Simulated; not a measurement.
# Work function of Cl/Mo(110)

A slab of Cl/Mo(110) between vacuum on both sides (RPBE, 6 × 6 k-points in the plane). The curve is the electrostatic potential energy of an electron, averaged over planes parallel to the surface; zero is the Fermi level.

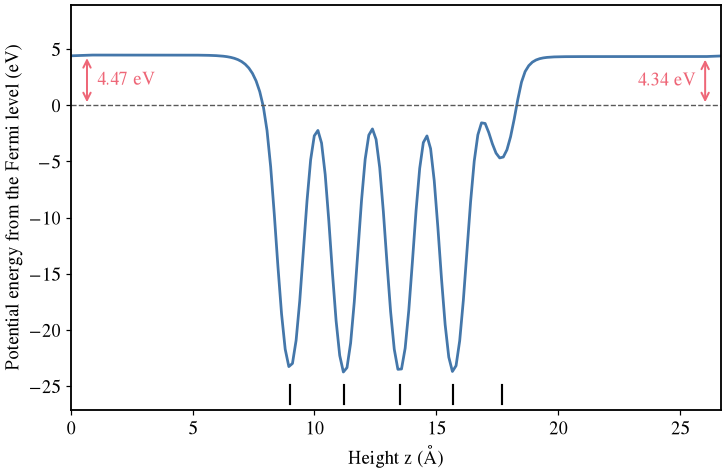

Away from the slab the potential is flat, and its height above the Fermi level is the work function: 4.34 eV on the upper face and 4.47 eV on the lower one. The difference of 0.13 eV is the step that the slab's dipole makes between its two sides. The ticks at the foot mark the five atomic layers, the adsorbate among them, 8.7 Å from the first to the last. There is one Cl atom to 14.0 Å² of surface. Cl sits on the upper face alone. The lower face is bare. Near the atoms the curve depends on how their cores are smoothed; only its flat parts count here. With so few layers the work function can still change by about a tenth of an eV as the slab grows.

Unless a measurement is named, the values are calculated.

Run time: 5.9 min on 4 threads of Arm Neoverse V1, shared host (relaxation of atoms and DOS, RPBE, Mo8Cl, 18 atoms, k-mesh 6×6×1, cutoff 420 eV).
